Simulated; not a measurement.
# Atomic motion in the optical modes of AgI

AgI (space group P6₃/mmc, No. 194), with a = 4.419 Å and c = 6.411 Å. Drawn are three of the zone-centre modes. The arrows give direction and relative size of each atom's displacement. Modes computed with PBEsol by linear response (a plane-wave cutoff of 420 eV and 6 × 6 × 4 k-points), at the computed lattice constants.

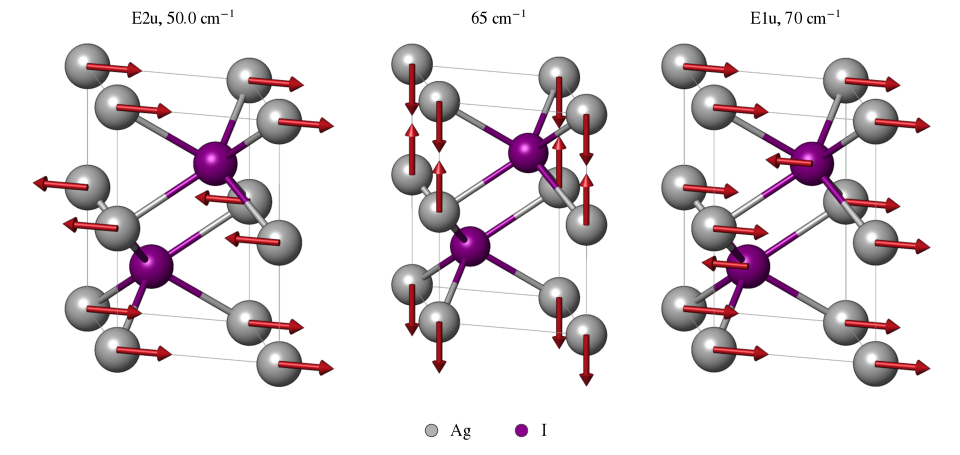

- The E2u mode at 50.0 cm⁻¹ is twofold, so the motion can also point elsewhere; in it the I atoms stay at rest and the Ag atoms move.
- The mode at 65 cm⁻¹: the I atoms stay at rest and the Ag atoms move.
- The E1u mode at 70 cm⁻¹ is twofold, so the motion can also point elsewhere; in it Ag has 54 % of the kinetic energy.
- For polar vibrations these are the transverse frequencies; the longitudinal partner, which the crystal's own electric field lifts, lies higher.

Away from the zone centre this structure has imaginary frequencies with PBEsol, so it isn't stable at this level.

The structure was drawn up for calculations; no measured crystal of this kind stands behind it.

Cost of the run (DFPT phonons and Raman tensors, PBEsol, AgI, 4 atoms, k-mesh 6×6×4, cutoff 420 eV): 9.8 min of wall time on 4 threads of Arm Neoverse V2, shared host.
